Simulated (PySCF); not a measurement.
CH$_{3}$P: localise calculation

System: CH$_{3}$P (phosphethene), SMILES C=P.
Method: HF/3-21G, RHF, dispersion D4, sfX2C (PySCF 2.14.0).

The geometry comes from this level: GFN2-xTB.

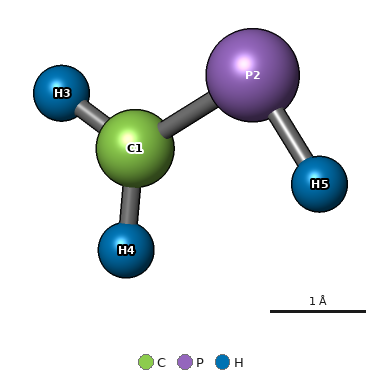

**Figure 1.** The structure (ball-and-stick view, seen at a tilt; atoms are numbered from 1 in the order of the input).

Input file (job.py):
```python
import numpy
from pyscf import gto, lo
from pyscf import df

system = gto.M(
    atom='''
C
P 1 1.662982
H 1 1.07806 2 119.70911
H 1 1.076798 3 115.84791 2 179.95344
H 2 1.407643 1 97.73384 4 0.00844
''',
    max_memory=1860,
    charge=0,
    basis='3-21g',
    spin=0,
    verbose=4,
)

mf = system.RHF()
mf = mf.sfx2c1e()
mf = mf.density_fit(auxbasis=df.aug_etb(system, beta=2.0))
mf.diis_start_cycle = 8
mf.disp = 'd4'
mf.conv_tol = 1e-07
mf.damp = 0.6
mf.kernel()

e_tot = mf.e_tot
print('E(%s) = %.9f' % ('HF', e_tot))
occ = mf.mo_coeff[:, 0:system.nelec[0]]
loc = lo.PM(system, occ).kernel()
r1 = numpy.einsum('xij,ip,jp->px', system.intor('int1e_r'), loc, loc)
spread = numpy.einsum('ij,ip,jp->p', system.intor('int1e_r2'), loc, loc) - (r1 ** 2).sum(1)
centres = r1 * 0.529177
print('orbital  centre (A)  spread (bohr^2)')
for i, (c, s) in enumerate(zip(centres, spread), 1):
    print('%3d %9.4f %9.4f %9.4f %9.4f' % (i, *c, s))
```

Launch command:
```bash
OMP_NUM_THREADS=1 python job.py
```

Output:
```
PySCF version 2.14.0

[INPUT] num. atoms = 5
[INPUT] num. electrons = 24
[INPUT] charge = 0
[INPUT] spin (= nelec alpha-beta = 2S) = 0
[INPUT] symmetry False subgroup None
[INPUT] Mole.unit = angstrom
[INPUT] Symbol           X                Y                Z      unit          X                Y                Z       unit  Magmom
[INPUT]  1 C      0.000000000000   0.000000000000   0.000000000000 AA    0.000000000000   0.000000000000   0.000000000000 Bohr   0.0
[INPUT]  2 P      1.662982000000   0.000000000000   0.000000000000 AA    3.142580530081   0.000000000000   0.000000000000 Bohr   0.0
[INPUT]  3 H     -0.534283058330   0.000000000000   0.936351951555 AA   -1.009648653240   0.000000000000   1.769448744641 Bohr   0.0
[INPUT]  4 H     -0.609021377261  -0.000787490086  -0.888023803004 AA   -1.150883607029  -0.001488140589  -1.678121779773 Bohr   0.0
[INPUT]  5 H      1.852410567949  -0.001031460094  -1.394838545920 AA    3.500548643673  -0.001949177087  -2.635862839775 Bohr   0.0

nuclear repulsion = 48.7771859479058
number of shells = 18
number of NR pGTOs = 51
number of NR cGTOs = 28
basis = 3-21g
ecp = {}
ETB for C: l = 0, exps = 0.391714 * 2^n , n = 0..9
ETB for C: l = 1, exps = 0.391714 * 2^n , n = 0..7
ETB for C: l = 2, exps = 0.391714 * 2^n , n = 0..4
ETB for P: l = 0, exps = 0.245622 * 2^n , n = 0..13
ETB for P: l = 1, exps = 0.245622 * 2^n , n = 0..10
ETB for P: l = 2, exps = 0.245622 * 2^n , n = 0..8
ETB for H: l = 0, exps = 0.366384 * 2^n , n = 0..4

******** <class 'pyscf.df.df_jk.DFsfX2C1eRHF'> ********
method = DFsfX2C1eRHF
initial guess = minao
damping factor = 0.6
level_shift factor = 0
DIIS = <class 'pyscf.scf.diis.CDIIS'>
diis_start_cycle = 8
diis_space = 8
diis_damp = 0
SCF conv_tol = 1e-07
SCF conv_tol_grad = None
SCF max_cycles = 50
direct_scf = False

******** <class 'pyscf.x2c.sfx2c1e.SpinFreeX2CHelper'> ********
approx = 1e
xuncontract = 1
Set gradient conv threshold to 0.000316228
Initial guess from minao.
******** <class 'pyscf.df.df.DF'> ********
auxbasis = {'C': [[0, [np.float64(200.557568), 1]], [0, [np.float64(100.278784), 1]], [0, [np.float64(50.139392), 1]], [0, [np.float64(25.069696), 1]], [0, [np.float64(12.534848), 1]], [0, [np.float64(6.267424), 1]], [0, [np.float64(3.133712), 1]], [0, [np.float64(1.566856), 1]], [0, [np.float64(0.783428), 1]], [0, [np.float64(0.391714), 1]], [1, [np.float64(50.139392), 1]], [1, [np.float64(25.069696), 1]], [1, [np.float64(12.534848), 1]], [1, [np.float64(6.267424), 1]], [1, [np.float64(3.133712), 1]], [1, [np.float64(1.566856), 1]], [1, [np.float64(0.783428), 1]], [1, [np.float64(0.391714), 1]], [2, [np.float64(6.267424), 1]], [2, [np.float64(3.133712), 1]], [2, [np.float64(1.566856), 1]], [2, [np.float64(0.783428), 1]], [2, [np.float64(0.391714), 1]]], 'P': [[0, [np.float64(2012.135424), 1]], [0, [np.float64(1006.067712), 1]], [0, [np.float64(503.033856), 1]], [0, [np.float64(251.516928), 1]], [0, [np.float64(125.758464), 1]], [0, [np.float64(62.879232), 1]], [0, [np.float64(31.439616), 1]], [0, [np.float64(15.719808), 1]], [0, [np.float64(7.859904), 1]], [0, [np.float64(3.929952), 1]], [0, [np.float64(1.964976), 1]], [0, [np.float64(0.982488), 1]], [0, [np.float64(0.491244), 1]], [0, [np.float64(0.245622), 1]], [1, [np.float64(251.516928), 1]], [1, [np.float64(125.758464), 1]], [1, [np.float64(62.879232), 1]], [1, [np.float64(31.439616), 1]], [1, [np.float64(15.719808), 1]], [1, [np.float64(7.859904), 1]], [1, [np.float64(3.929952), 1]], [1, [np.float64(1.964976), 1]], [1, [np.float64(0.982488), 1]], [1, [np.float64(0.491244), 1]], [1, [np.float64(0.245622), 1]], [2, [np.float64(62.879232), 1]], [2, [np.float64(31.439616), 1]], [2, [np.float64(15.719808), 1]], [2, [np.float64(7.859904), 1]], [2, [np.float64(3.929952), 1]], [2, [np.float64(1.964976), 1]], [2, [np.float64(0.982488), 1]], [2, [np.float64(0.491244), 1]], [2, [np.float64(0.245622), 1]]], 'H': [[0, [np.float64(5.862144), 1]], [0, [np.float64(2.931072), 1]], [0, [np.float64(1.465536), 1]], [0, [np.float64(0.732768), 1]], [0, [np.float64(0.366384), 1]]]}
Calc dispersion correction with DFTD4.
Parameters: xc=hf, atm=True
init E= -378.865455887908
  HOMO = -0.285480546922737  LUMO = -0.0219385187894001  gap/eV = 7.17134
cycle= 1 E= -379.034332921357  delta_E= -0.169  |g|= 0.221  |ddm|= 2.05
  HOMO = -0.323968028253955  LUMO = 0.00934841817910592  gap/eV = 9.07000
cycle= 2 E= -379.049342085798  delta_E= -0.015  |g|= 0.116  |ddm|=  0.2
  HOMO = -0.342732561495194  LUMO = 0.0339607245972058  gap/eV = 10.25035
cycle= 3 E= -379.052783574594  delta_E= -0.00344  |g|= 0.0788  |ddm|= 0.0875
  HOMO = -0.352695305614632  LUMO = 0.0500331263188301  gap/eV = 10.95880
cycle= 4 E= -379.054279547822  delta_E= -0.0015  |g|= 0.0545  |ddm|= 0.0566
  HOMO = -0.358134506043428  LUMO = 0.060189642795955  gap/eV = 11.38318
cycle= 5 E= -379.054987898689  delta_E= -0.000708  |g|= 0.0379  |ddm|= 0.0391
  HOMO = -0.361115930458961  LUMO = 0.0665540985017772  gap/eV = 11.63749
cycle= 6 E= -379.055331304667  delta_E= -0.000343  |g|= 0.0264  |ddm|= 0.0275
  HOMO = -0.362736736751714  LUMO = 0.070536767955782  gap/eV = 11.78997
cycle= 7 E= -379.055500090248  delta_E= -0.000169  |g|= 0.0185  |ddm|= 0.0195
  HOMO = -0.364902689410584  LUMO = 0.0767688547185685  gap/eV = 12.01849
cycle= 8 E= -379.055655585262  delta_E= -0.000155  |g|= 0.0049  |ddm|= 0.0348
  HOMO = -0.364460687134342  LUMO = 0.0772146136175531  gap/eV = 12.01860
cycle= 9 E= -379.0556681239  delta_E= -1.25e-05  |g|= 0.00146  |ddm|= 0.0109
  HOMO = -0.364336575458859  LUMO = 0.0773356915753993  gap/eV = 12.01851
cycle= 10 E= -379.055669474391  delta_E= -1.35e-06  |g|= 0.000105  |ddm|= 0.00501
  HOMO = -0.364330893275671  LUMO = 0.0773401527966342  gap/eV = 12.01848
cycle= 11 E= -379.055669483664  delta_E= -9.27e-09  |g|= 2.4e-05  |ddm|= 0.000445
  HOMO = -0.364332788578177  LUMO = 0.0773386106148006  gap/eV = 12.01849
```

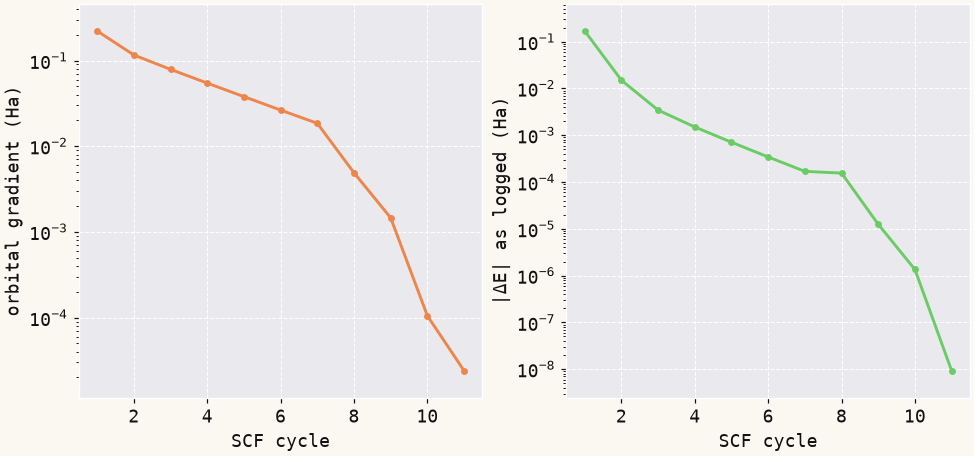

**Figure 2.** Convergence of the self-consistent field: orbital gradient and size of the energy change against the SCF cycle. The residual falls at every step.

```
Extra cycle  E= -379.055669484057  delta_E= -3.93e-10  |g|= 1.02e-05  |ddm|= 5.95e-05
converged SCF energy = -379.055669484057
E(HF) = -379.055669484

******** <class 'pyscf.lo.pipek.PipekMezey'> ********
conv_tol = 1e-06
conv_tol_grad = None
max_cycle = 100
max_stepsize = 0.05
max_iters = 20
kf_interval = 5
kf_trust_region = 5
ah_start_tol = 1000000000.0
ah_start_cycle = 1
ah_level_shift = 0
ah_conv_tol = 1e-12
ah_lindep = 1e-14
ah_max_cycle = 40
ah_trust_region = 3
init_guess = atomic
algorithm = ciah
pop_method = meta_lowdin
exponent = 2
Set conv_tol_grad to 0.000316228
Init f(x)= 8.9894881862934  |g|= 0.648215
macro= 1  f(x)= 9.2693451692092  delta_f= 0.279857  |g|= 0.434571  3 KF 21 Hx
macro= 2  f(x)= 9.4578527379925  delta_f= 0.188508  |g|= 0.386258  4 KF 21 Hx
macro= 3  f(x)= 9.5083861225339  delta_f= 0.0505334  |g|= 0.386258  2 KF 6 Hx
macro= 4  f(x)= 9.5096011914895  delta_f= 0.00121507  |g|= 0.0006466  6 KF 34 Hx
macro= 5  f(x)= 9.5096016897093  delta_f= 4.9822e-07  |g|= 0.00023702  3 KF 20 Hx
macro X = 5  f(x)= 9.5096016897093  |g|= 0.00023702  10 intor 18 KF 102 Hx
orbital  centre (A)  spread (bohr^2)
  1    1.6607    0.0007   -0.0022    0.0184
  2    0.0001   -0.0000   -0.0000    0.0997
  3    1.6225   -0.0377    0.1331    0.3628
  4    1.6641   -0.0000    0.0004    0.3011
  5    1.7034    0.0041   -0.1363    0.2742
  6    1.6635    0.0327    0.0037    0.2931
  7    0.7128    0.0002   -0.0126    2.9167
  8    1.7932   -0.0007   -1.0031    3.6766
  9   -0.3930   -0.0005   -0.5893    2.4114
 10   -0.3499    0.0001    0.6143    2.4227
 11    2.0592    0.0004    0.3947    3.9388
 12    0.8240   -0.0001    0.0000    7.3108
```

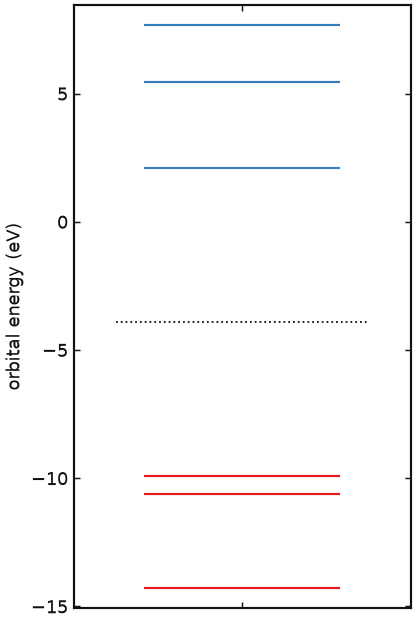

**Figure 3.** Orbital energies near the frontier; the dotted line parts filled from empty levels, and levels within 0.02 eV of each other stand side by side. Highest filled −9.91 eV, lowest empty 2.10 eV, 12.01 eV apart.

Key numbers:

| quantity | value |
| --- | --- |
| outcome | converged |
| total energy | −379.055669 hartree |
| dispersion energy | −0.009417 hartree |
| basis functions | 28 |
| HOMO | −9.91 eV |
| LUMO | 2.10 eV |
| dipole moment | 1.48 D |
| hardware | 1 thread of Arm Neoverse V2, 24 GiB of memory available, shared host |
| wall time | 0.7 s |
| peak memory | 0.12 GiB |

Settings chosen away from the usual ones: tied set to false; conv set to 1e-07; damp set to 0.6.
